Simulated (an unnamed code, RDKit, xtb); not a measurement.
# Isomers of C7H7ClF+, a sample narrowed down

Which of a sample of isomers of C7H7ClF+ (charge +1) is the most stable in the gas at 298.15 K, and what are its properties? The sample is small against all isomers, and the most stable one of this formula need not be in it.

Plan: many cheap relaxations first (GFN2-xTB), then density-functional screening, relaxation at r2SCAN-D4/def2-SVP, vibrations (at GFN2-xTB) and a final energy. The numbers are computed, not measured.

### 1 Possible bonding patterns

Isomers were taken from a list of plausible structures; this is a sample, not all of them. That gives 11 candidates.

| label | SMILES | spin |
| --- | --- | --- |
| c014 | F[C@@H]1C[C@H](Cl)[C@@H]1c1c[cH+]1 | singlet |
| c116 | F[C@H](Cl)C1=CC[CH+]C=C1 | singlet |
| c217 | C=CC1=C[C+](Cl)C[C@@H]1F | singlet |
| c357 | FC1=C[CH+]CC=C1CCl | singlet |
| c439 | F[C@@H]1C=CC=C[C+]1CCl | singlet |
| c520 | F[C@@H]1C[C@@H](Cl)[C@@H]1c1c[cH+]1 | singlet |
| c550 | F[C@@H](Cl)[C@H]1C=CC=C[CH+]1 | singlet |
| c649 | C#CC[C+](CCl)C(=C)F | singlet |
| c765 | F[C@@H]1C[C@@H](Cl)[C@H]1c1c[cH+]1 | singlet |
| c901 | F[C@H](Cl)C1=CC=C[CH+]C1 | singlet |
| c993 | CC1=C(Cl)[CH+]CC(F)=C1 | singlet |

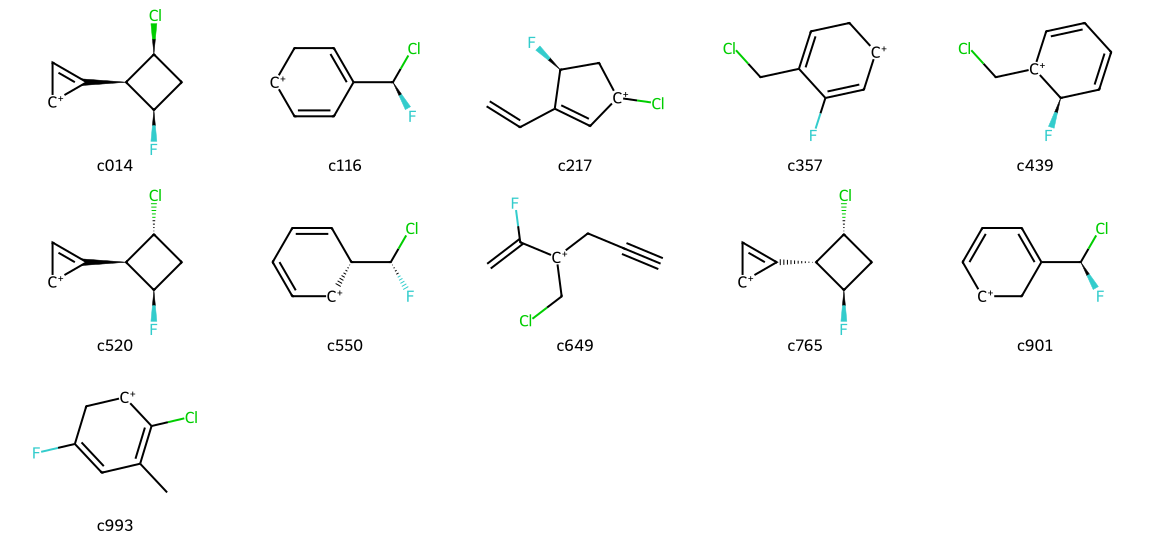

Structural formulas of the candidates.

Candidates are built by distance geometry, with a force field where one applies, in up to four conformers (letters a to d).

### 2 Cheap relaxation of all starts

All 25 starts are relaxed the same way. One of them, c357b (taken from a list of plausible isomers, embedded by distance geometry and MMFF94), in full:

start.xyz

```xyz
16
c357b
C     -1.869815    -0.579798    -1.137453
C     -1.006476    -1.005055    -2.096701
C      0.363241    -0.633536    -2.077524
C      0.902770     0.274921    -1.016164
C     -0.191639     0.712754    -0.079060
C     -1.475669     0.296281    -0.089498
C     -2.575810     0.679053     0.833670
Cl    -2.110980     1.849404     2.170433
F     -3.127443    -0.942328    -1.213721
H     -1.340307    -1.728319    -2.874726
H      1.062887    -1.019878    -2.851210
H      1.358118     1.137637    -1.522835
H      1.719568    -0.207582    -0.452655
H      0.206856     1.367250     0.716662
H     -3.386247     1.196882     0.289944
H     -2.970081    -0.214477     1.305234
```

On the command line:

```console
$ xtb start.xyz --gfn 2 --opt --chrg 1
```

Standard output (excerpt; [...] marks lines left out):

```text
* xtb version 6.7.1
[...]
          :  # basis functions                  49          :
[...]
          :  # electrons                        48          :
[...]
          :  Hamiltonian                  GFN2-xTB          :
[...]
          :  net charge                          1          :
          :  unpaired electrons                  0          :
[...]
   *** convergence criteria satisfied after 16 iterations ***
[...]
   *** GEOMETRY OPTIMIZATION CONVERGED AFTER 7 ITERATIONS ***
[...]
   *** convergence criteria satisfied after 3 iterations ***
[...]
         ::                     SUMMARY                     ::
         :::::::::::::::::::::::::::::::::::::::::::::::::::::
         :: total energy             -27.348455978213 Eh    ::
         :: gradient norm              0.000394542849 Eh/a0 ::
         :: HOMO-LUMO gap              0.546239084267 eV    ::
         ::.................................................::
         :: SCC energy               -27.680184069061 Eh    ::
         :: -> isotropic ES            0.112520069915 Eh    ::
         :: -> anisotropic ES         -0.020204201337 Eh    ::
         :: -> anisotropic XC          0.009336868953 Eh    ::
         :: -> dispersion             -0.011712409392 Eh    ::
         :: repulsion energy           0.331728090848 Eh    ::
         :: add. restraining           0.000000000000 Eh    ::
         :: total charge               1.000000000000 e     ::
         :::::::::::::::::::::::::::::::::::::::::::::::::::::
[...]
        24        1.9999           -0.5490868             -14.9414 (HOMO)
        25        0.0001           -0.5290129             -14.3952 (LUMO)
[...]
     #   Z          covCN         q      C6AA      α(0)
     1   6          2.790     0.228    23.210     7.892
     2   6          2.902    -0.025    28.622     8.772
     3   6          2.910     0.025    27.438     8.589
     4   6          3.816    -0.078    21.983     6.673
     5   6          2.915     0.015    27.681     8.627
     6   6          2.974     0.030    27.329     8.575
     7   6          3.718     0.005    20.607     6.484
     8  17          0.912    -0.139   103.464    15.561
     9   9          0.789    -0.105    10.300     3.791
    10   1          0.926     0.134     1.506     1.919
    11   1          0.926     0.128     1.552     1.948
    12   1          0.923     0.196     1.117     1.653
    13   1          0.923     0.196     1.117     1.653
    14   1          0.925     0.141     1.453     1.885
[...]
molecular dipole:
                 x           y           z       tot (Debye)
 q only:       -0.273      -0.223      -2.199
   full:       -0.358      -0.044      -1.930       4.991
molecular quadrupole (traceless):
[...]
          | TOTAL ENERGY              -27.348455978213 Eh   |
          | GRADIENT NORM               0.000394542849 Eh/α |
          | HOMO-LUMO GAP               0.546239084267 eV   |
           -------------------------------------------------
[...]
```

### 3 What the search left

25 of the 25 relaxations converged; 3 ended on a minimum already found. 22 distinct structures remain:

| label | start | SMILES after | spin | energy (kcal/mol) | note |
| --- | --- | --- | --- | --- | --- |
| c993a | drawn | CC1=C(Cl)[CH+]CC(F)=C1 | singlet | 0.0 |  |
| c357b | drawn | FC1=C[CH+]CC=C1CCl | singlet | 11.5 |  |
| c357a | drawn | FC1=C[CH+]CC=C1CCl | singlet | 11.5 |  |
| c901c | drawn | F[C@H](Cl)C1=CC=C[CH+]C1 | singlet | 13.5 |  |
| c901a | drawn | F[C@H](Cl)C1=CC=C[CH+]C1 | singlet | 15.3 |  |
| c217a | drawn | C=CC1=C[C+](Cl)C[C@@H]1F | singlet | 16.3 |  |
| c116a | drawn | F[C@H](Cl)C1=CC[CH+]C=C1 | singlet | 16.6 |  |
| c116b | drawn | F[C@H](Cl)C1=CC[CH+]C=C1 | singlet | 17.2 |  |
| c550b | drawn | F[C@@H](Cl)[C@H]1C=CC=C[CH+]1 | singlet | 23.0 |  |
| c550c | drawn | F[C@@H](Cl)[C@H]1C=CC=C[CH+]1 | singlet | 23.1 |  |
| c550a | drawn | F[C@@H](Cl)[C@H]1C=CC=C[CH+]1 | singlet | 23.2 |  |
| c439b | drawn | F[C@@H]1C=CC=C[C+]1CCl | singlet | 24.4 |  |
| c439a | drawn | F[C@@H]1C=CC=C[C+]1CCl | singlet | 24.8 |  |
| c014b | drawn | F[C@@H]1C[C@H](Cl)[C@@H]1c1c[cH+]1 | singlet | 64.4 |  |
| c014a | drawn | F[C@@H]1C[C@H](Cl)[C@@H]1c1c[cH+]1 | singlet | 64.5 |  |
| c520a | drawn | F[C@@H]1C[C@@H](Cl)[C@@H]1c1c[cH+]1 | singlet | 65.3 |  |
| c765b | drawn | F[C@@H]1C[C@@H](Cl)[C@H]1c1c[cH+]1 | singlet | 65.6 |  |
| c520b | drawn | F[C@@H]1C[C@@H](Cl)[C@@H]1c1c[cH+]1 | singlet | 66.1 |  |
| c649c | drawn | [CH][C][CH2][C]([CH2][Cl])[C]([CH2])[F] ‡ | singlet | 73.9 |  |
| c649a | drawn | C#CC[C+](CCl)C(=C)F | singlet | 74.0 |  |
| c649b | drawn | C#CC[C+](CCl)C(=C)F | singlet | 75.3 |  |
| c649d | drawn | [CH][C]1[CH2][C]1([CH2][Cl])[C]([CH2])[F] ‡ | singlet | 75.5 | bonds changed |

‡ marks the bonded skeleton alone, with all bonds drawn single: no Lewis structure was assigned that passes a check against the bond lengths.

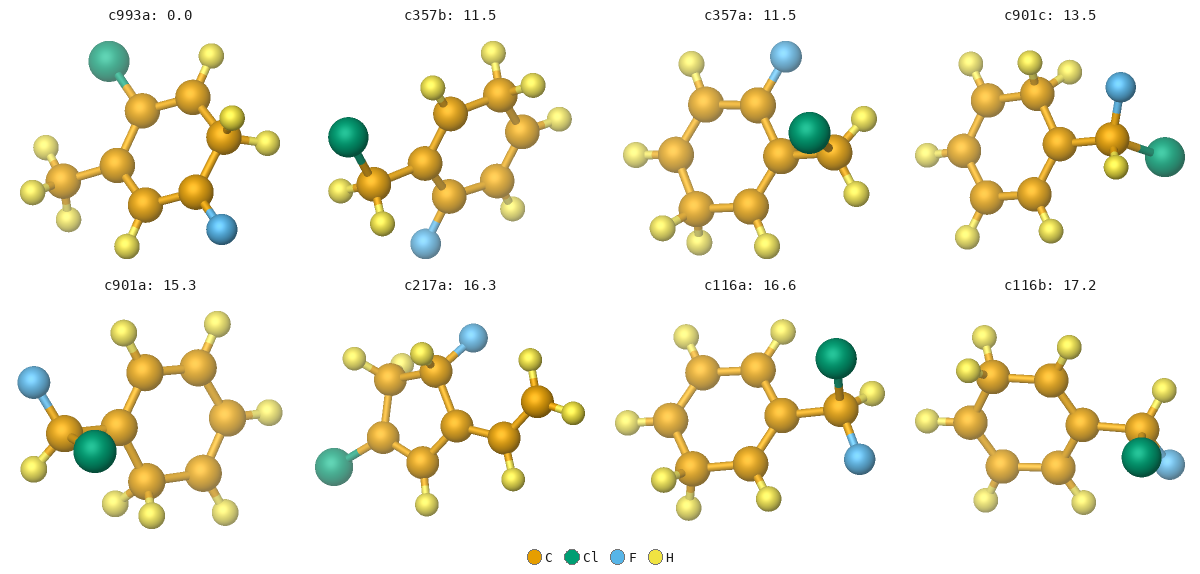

The 8 lowest minima that did not fall apart, with their GFN2-xTB energies in kcal/mol.

### 4 Screening with a density functional

A choice of the minima (the low ones first, few conformers of a pattern, up to a cap) and the lowest that fell apart get a single point at r2SCAN-D4/def2-SVP on the tight-binding geometry, and one at HF/STO-3G for comparison. The lowest singlets are also tried as triplets at the same geometry (label ending in t). Within 30 kcal/mol but not screened, among others: c550a. The first, c993a:

input.yaml

```yaml
basis:
  gaussian:
    orbitals: def2-SVP
crystal:
  periodic: [false, false, false]
  atoms:
    - symbol: C
      position_ang: [-2.390535, -0.220722, -2.411842]
    - symbol: C
      position_ang: [-1.457166, -0.045100, -1.296306]
    - symbol: C
      position_ang: [-0.199364, -0.725280, -1.245880]
    - symbol: C
      position_ang: [0.650233, -0.543718, -0.192004]
    - symbol: C
      position_ang: [0.333815, 0.343429, 0.930300]
    - symbol: C
      position_ang: [-0.964927, 1.009054, 0.816574]
    - symbol: C
      position_ang: [-1.804849, 0.816470, -0.242477]
    - symbol: Cl
      position_ang: [0.256521, -1.787550, -2.520728]
    - symbol: F
      position_ang: [-1.300057, 1.817916, 1.793686]
    - symbol: H
      position_ang: [-2.024471, -0.922006, -3.154127]
    - symbol: H
      position_ang: [-3.361001, -0.556310, -2.039366]
    - symbol: H
      position_ang: [-2.585703, 0.742734, -2.889240]
    - symbol: H
      position_ang: [1.596882, -1.064150, -0.166877]
    - symbol: H
      position_ang: [0.392036, -0.210051, 1.882912]
    - symbol: H
      position_ang: [1.132306, 1.092771, 1.063599]
    - symbol: H
      position_ang: [-2.752371, 1.336794, -0.270222]
total_charge: 1
hamiltonian:
  xc: r2scan
  dispersion: d4
scf:
  lower_state_search: off
```

On the command line:

```console
$ dft run input.yaml --threads 4 --pin off --max-ram 7830MiB --events-out events.jsonl --progress --plain --runs-dir runs
```

Standard output (excerpt; [...] marks lines left out):

```text
Warning: RAYON_NUM_THREADS=4 ignored (pool sized by the plan → 4); use --threads N
Functional definition: r2SCAN
  name "r2SCAN"
[...]
1855 factors; their error is unknown
[...]
mean field -22586.97491856 eV, -830.0560182556 hartree, gradient 5.7e-6 eV, S^2 0.000000; 0 other end points of the search recorded, 0 dependent functions left out
reference -22586.97492783 eV, -830.0560185964 hartree; 37, 37 occupied and 128, 128 virtual orbitals, 1855 factors
Total energy: -22587.09138040 eV, -830.0602981494 hartree
Checks for a lower state left out: stability, starts, cluster_reference, orbital_swaps, neighbouring_geometries, increment
```

Wall time 2.5 s (4 threads of Arm Neoverse V1, shared host); peak memory 0.24 GiB.

Relative energies in kcal/mol, each column from its lowest structure that stays in one piece:

| label | SMILES | spin | GFN2-xTB | HF/STO-3G | r2SCAN-D4/def2-SVP |
| --- | --- | --- | --- | --- | --- |
| c993a | CC1=C(Cl)[CH+]CC(F)=C1 | singlet | 0.0 | 0.0 | 0.0 |
| c357b | FC1=C[CH+]CC=C1CCl | singlet | 11.5 | 1.6 | 4.0 |
| c357a | FC1=C[CH+]CC=C1CCl | singlet | 11.5 | 0.9 | 5.3 |
| c901c | F[C@H](Cl)C1=CC=C[CH+]C1 | singlet | 13.5 | 13.6 | 9.4 |
| c901a | F[C@H](Cl)C1=CC=C[CH+]C1 | singlet | 15.3 | 13.4 | 10.7 |
| c116a | F[C@H](Cl)C1=CC[CH+]C=C1 | singlet | 16.6 | 14.4 | 12.2 |
| c116b | F[C@H](Cl)C1=CC[CH+]C=C1 | singlet | 17.2 | 14.7 | 12.9 |
| c217a | C=CC1=C[C+](Cl)C[C@@H]1F | singlet | 16.3 | 23.8 | 15.2 |
| c550b | F[C@@H](Cl)[C@H]1C=CC=C[CH+]1 | singlet | 23.0 | 17.5 | 15.4 |
| c550c | F[C@@H](Cl)[C@H]1C=CC=C[CH+]1 | singlet | 23.1 | 17.9 | 16.4 |
| c439b | F[C@@H]1C=CC=C[C+]1CCl | singlet | 24.4 | 27.7 | 22.8 |
| c439a | F[C@@H]1C=CC=C[C+]1CCl | singlet | 24.8 | 25.4 | 23.0 |
| c993at | CC1=C(Cl)[CH+]CC(F)=C1 | triplet | – | – | 46.0 |
| c357bt | FC1=C[CH+]CC=C1CCl | triplet | – | – | 61.0 |

### 5 Relaxing the best candidates

6 candidates are relaxed at r2SCAN-D4/def2-SVP (chosen among the lowest in one piece, one conformer a pattern). The first, c993a:

input.yaml

```yaml
crystal:
  periodic: [false, false, false]
  atoms:
    - {symbol: C, position_ang: [-2.390535, -0.220722, -2.411842]}
    - {symbol: C, position_ang: [-1.457166, -0.045100, -1.296306]}
    - {symbol: C, position_ang: [-0.199364, -0.725280, -1.245880]}
    - {symbol: C, position_ang: [0.650233, -0.543718, -0.192004]}
    - {symbol: C, position_ang: [0.333815, 0.343429, 0.930300]}
    - {symbol: C, position_ang: [-0.964927, 1.009054, 0.816574]}
    - {symbol: C, position_ang: [-1.804849, 0.816470, -0.242477]}
    - {symbol: Cl, position_ang: [0.256521, -1.787550, -2.520728]}
    - {symbol: F, position_ang: [-1.300057, 1.817916, 1.793686]}
    - {symbol: H, position_ang: [-2.024471, -0.922006, -3.154127]}
    - {symbol: H, position_ang: [-3.361001, -0.556310, -2.039366]}
    - {symbol: H, position_ang: [-2.585703, 0.742734, -2.889240]}
    - {symbol: H, position_ang: [1.596882, -1.064150, -0.166877]}
    - {symbol: H, position_ang: [0.392036, -0.210051, 1.882912]}
    - {symbol: H, position_ang: [1.132306, 1.092771, 1.063599]}
    - {symbol: H, position_ang: [-2.752371, 1.336794, -0.270222]}
basis:
  gaussian:
    orbitals: def2-SVP
total_charge: 1
hamiltonian:
  xc: r2scan
  dispersion: d4
scf:
  lower_state_search: off
relax:
  f_tol: 0.006
```

On the command line:

```console
$ dft run input.yaml --threads 4 --pin off --max-ram 7830MiB --events-out events.jsonl --progress --plain --runs-dir runs
```

Standard output (excerpt; [...] marks lines left out):

```text
Warning: RAYON_NUM_THREADS=4 ignored (pool sized by the plan → 4); use --threads N
[...]
[... 2 set-up lines as earlier in the session ...]
[...]
1855 factors; their error is unknown
[...]
mean field -22586.97491652 eV, -830.0560181805 hartree, gradient 3.7e-6 eV, S^2 0.000000; 0 other end points of the search recorded, 0 dependent functions left out
[...]
reference -22586.97492579 eV, -830.0560185214 hartree; 37, 37 occupied and 128, 128 virtual orbitals, 1855 factors
relax step   1: F+E_penalty+E_count = -22587.09136909 eV  Δ(F+E_penalty+E_count) = +0.000e0 eV  max|allowed force component| = 6.232e-1 eV/Å  Δτ_max = 0.0000 Å  (22 SCF iters, accepted)
[...]
relax step   8: F+E_penalty+E_count = -22587.13108252 eV  Δ(F+E_penalty+E_count) = -1.200e-3 eV  max|allowed force component| = 6.761e-2 eV/Å  Δτ_max = 0.0534 Å  (21 SCF iters, accepted)
[...]
Atom 7 at     0.290388    -1.557390    -2.666058 Å, force    -0.000191    -0.000157    -0.000372 eV/Å
Atom 8 at    -1.362286     1.632834     1.927041 Å, force    -0.001624     0.003302     0.004916 eV/Å
Atom 9 at    -2.563474    -1.298856    -2.573766 Å, force     0.000023     0.000026     0.000076 eV/Å
Atom 10 at    -3.365093     0.288078    -2.264556 Å, force     0.000108    -0.000066     0.000147 eV/Å
Atom 11 at    -1.923869     0.132424    -3.339485 Å, force    -0.000111     0.000073     0.000082 eV/Å
Atom 12 at     1.696934    -0.913030    -0.285731 Å, force     0.000362    -0.000113     0.000287 eV/Å
Atom 13 at     0.445831    -0.263180     1.853925 Å, force    -0.000279     0.000060     0.000384 eV/Å
Atom 14 at     1.077109     1.153014     1.097414 Å, force     0.000141     0.000218     0.000161 eV/Å
Atom 15 at    -2.869799     1.209881    -0.123470 Å, force     0.000083     0.000130     0.000234 eV/Å
Dipole moment:    -0.011492     0.205902     0.375987 e Å
Checks for a lower state left out: stability, starts, cluster_reference, orbital_swaps, neighbouring_geometries, increment
```

Run time: 84 s. Hardware: 4 threads of Arm Neoverse V1, shared host; peak memory 0.25 GiB.

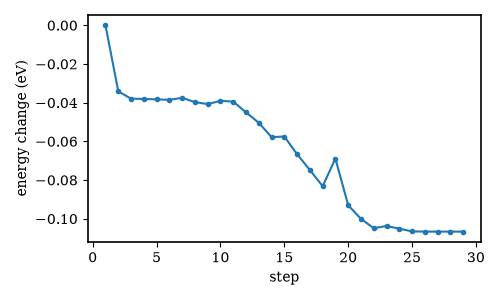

Energy along the run, all evaluated steps.

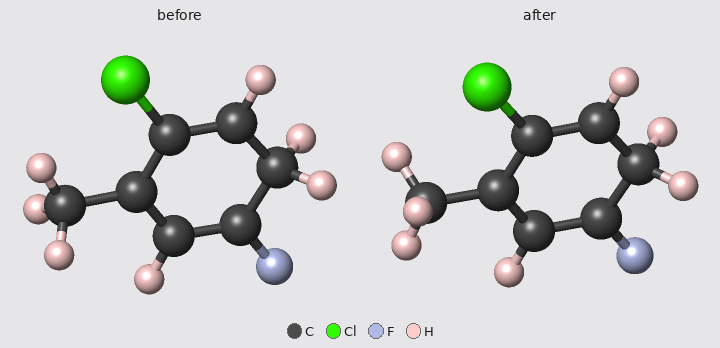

Before and after, at one scale.

After the run. Bond lengths: C1–C2 1.474 Å, C2–C3 1.448 Å, C3–C4 1.367 Å, C4–C5 1.473 Å, C5–C6 1.466 Å, C2–C7 1.411 Å, C6–C7 1.375 Å, C3–Cl8 1.720 Å, C6–F9 1.301 Å, C1–H10 1.106 Å, C1–H11 1.096 Å, C1–H12 1.106 Å, C4–H13 1.094 Å, C5–H14 1.113 Å, C5–H15 1.113 Å, C7–H16 1.093 Å. Some angles: C1–C2–C3 120.0°, C1–C2–C7 120.3°, C3–C2–C7 119.7°, C2–C3–C4 121.0°, C2–C3–Cl8 118.7°, C4–C3–Cl8 120.3°, C3–C4–C5 121.2°, C4–C5–C6 115.3°, C5–C6–C7 123.1°, C5–C6–F9 116.5°.

### 6 After refinement

| label | spin | r2SCAN-D4/def2-SVP (kcal/mol) | r2SCAN-D4/def2-SVP, relaxed (kcal/mol) | time |
| --- | --- | --- | --- | --- |
| c993a | singlet | 0.0 | 0.0 | 84 s |
| c357b | singlet | 4.0 | 5.5 | 18 s |
| c901c | singlet | 9.4 | 10.7 | 29 s |
| c116a | singlet | 12.2 | 13.3 | 35 s |
| c217a | singlet | 15.2 | 16.3 | 27 s |
| c550b | singlet | 15.4 | 16.8 | 30 s |

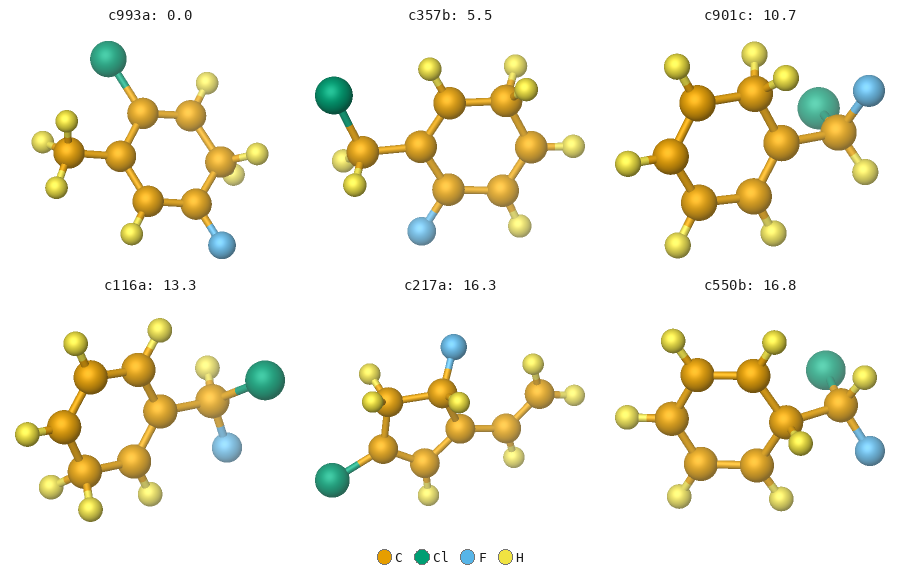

The relaxed structures, with energies at r2SCAN-D4/def2-SVP in kcal/mol.

### 7 Are they minima? Harmonic frequencies

The lowest few in one piece go on as finalists (c116a, c217a, c550b drop out). In this search the thermal terms come from GFN2-xTB at its own nearest minimum. The first, c993a:

start.xyz

```xyz
16
c993a
C     -2.403304    -0.217562    -2.406517
C     -1.482957    -0.021680    -1.271443
C     -0.165657    -0.622537    -1.296579
C      0.704115    -0.454388    -0.255748
C      0.333844     0.342349     0.926835
C     -1.011416     0.924651     0.894058
C     -1.879018     0.749673    -0.157918
Cl     0.290388    -1.557390    -2.666058
F     -1.362286     1.632834     1.927041
H     -2.563474    -1.298856    -2.573766
H     -3.365093     0.288078    -2.264556
H     -1.923869     0.132424    -3.339485
H      1.696934    -0.913030    -0.285731
H      0.445831    -0.263180     1.853925
H      1.077109     1.153014     1.097414
H     -2.869799     1.209881    -0.123470
```

On the command line:

```console
$ xtb start.xyz --gfn 2 --ohess tight --chrg 1
```

Standard output (excerpt; [...] marks lines left out):

```text
* xtb version 6.7.1
[...]
          :  # basis functions                  49          :
[...]
          :  # electrons                        48          :
[...]
          :  Hamiltonian                  GFN2-xTB          :
[...]
          :  net charge                          1          :
          :  unpaired electrons                  0          :
[...]
   *** convergence criteria satisfied after 16 iterations ***
[...]
   *** GEOMETRY OPTIMIZATION CONVERGED AFTER 5 ITERATIONS ***
[...]
   *** convergence criteria satisfied after 3 iterations ***
[...]
         ::                     SUMMARY                     ::
         :::::::::::::::::::::::::::::::::::::::::::::::::::::
         :: total energy             -27.368193447756 Eh    ::
         :: gradient norm              0.000406755912 Eh/a0 ::
         :: HOMO-LUMO gap              1.613672024591 eV    ::
         ::.................................................::
         :: SCC energy               -27.702489860444 Eh    ::
         :: -> isotropic ES            0.106756180436 Eh    ::
         :: -> anisotropic ES         -0.020635591964 Eh    ::
         :: -> anisotropic XC          0.005983266190 Eh    ::
         :: -> dispersion             -0.012082503624 Eh    ::
         :: repulsion energy           0.334296412688 Eh    ::
         :: add. restraining           0.000000000000 Eh    ::
         :: total charge               1.000000000000 e     ::
         :::::::::::::::::::::::::::::::::::::::::::::::::::::
[...]
        24        2.0000           -0.5773782             -15.7113 (HOMO)
        25                         -0.5180766             -14.0976 (LUMO)
[...]
molecular dipole:
                 x           y           z       tot (Debye)
 q only:       -1.360       0.159      -0.824
   full:       -1.039      -0.135      -1.107       3.874
molecular quadrupole (traceless):
[...]
          | TOTAL ENERGY              -27.368193448208 Eh   |
          | TOTAL ENTHALPY            -27.242816979948 Eh   |
          | TOTAL FREE ENERGY         -27.286388301184 Eh   |
          | GRADIENT NORM               0.000407141916 Eh/α |
[...]
```

### 8 Zero-point energy and free-energy terms

As xtb prints them, at 298.15 K, with its own treatment of low modes:

| label | SMILES | spin | lowest mode (cm⁻¹) | zero-point (kcal/mol) | G − E (kcal/mol) |
| --- | --- | --- | --- | --- | --- |
| c993a | CC1=C(Cl)[CH+]CC(F)=C1 | singlet | 86 | 72.6 | 51.3 |
| c357b | FC1=C[CH+]CC=C1CCl | singlet | 8 | 72.6 | 50.9 |
| c901c | F[C@H](Cl)C1=CC=C[CH+]C1 | singlet | 53 | 72.6 | 51.3 |

[end of part 1 of 2]
